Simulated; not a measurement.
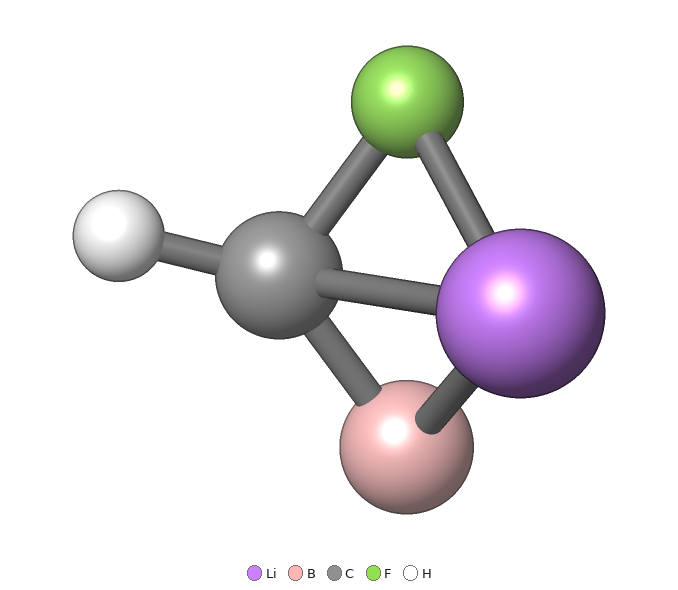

Computed geometry: PBE0-D4/def2-TZVP optimisation. No frequency run is at hand to confirm it as a minimum. Properties computed with RKS PBE0-D4/def2-TZVPP.

**Give the HOMO–LUMO gap at this level.**

3.73 eV.

**What is the HOMO energy (Kohn–Sham orbital)?**

−5.55 eV.

Timing: the PBE0-D4/def2-TZVPP run behind this (5 atoms in its input) took 1.2 s of wall time on 2 threads of Intel Xeon Platinum 8259CL. The host was shared, and the program was a development build.
